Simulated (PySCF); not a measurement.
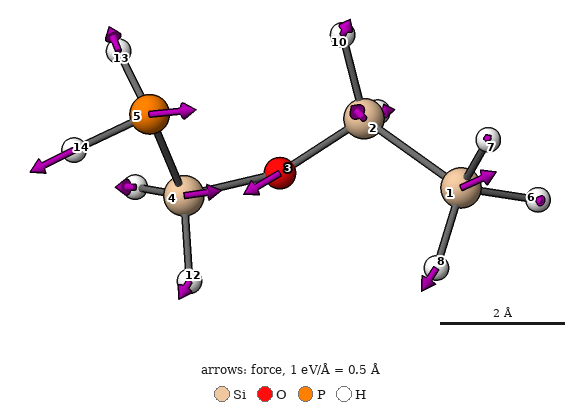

Starting geometry of Si3PH9O with the computed forces as purple arrows. A ball-and-stick model, seen from a free direction.

The start comes from GFN2-xTB. Its atoms were then displaced at random by about 0.01 Å.

Computed with PBE0-D3(BJ)/def2-SVP geometry optimisation, gas phase (PySCF 2.14.0, density-fitted response routines). 

> What follows when this structure is relaxed?

It isn't relaxed: the largest force vector, on the P atom, is 1.71 eV/Å. The final displacements have little in common with the starting forces (cosine between the two patterns −0.04). The largest move after the best rigid fit is that of an H atom, 1.59 Å. By element the largest moves are H 1.59 Å, P 0.56 Å, O 0.50 Å, Si 0.32 Å. Among the contacts that change: H–P 1.363 → 1.429 Å, Si–Si 2.285 → 2.348 Å, H–P 1.382 → 1.429 Å, H–Si 1.450 → 1.496 Å. Bond angles that change, for instance: Si–O–Si 156.8° → 139.9°, Si–Si–H 117.5° → 111.0°, O–Si–H 103.7° → 110.1°. Among other motions, groups turn about Si–Si by about 55°, O–Si by about 40°, O–Si by about 25°. The energy falls by 10.1 kcal/mol in 23 geometry steps.

Run time: the PBE0-D3(BJ)/def2-SVP geometry optimisation behind this (14 atoms in its input) took 3.3 min of wall time on one thread of Arm Neoverse V1, with a peak memory of 0.51 GiB. The host was shared, so the time is rough.
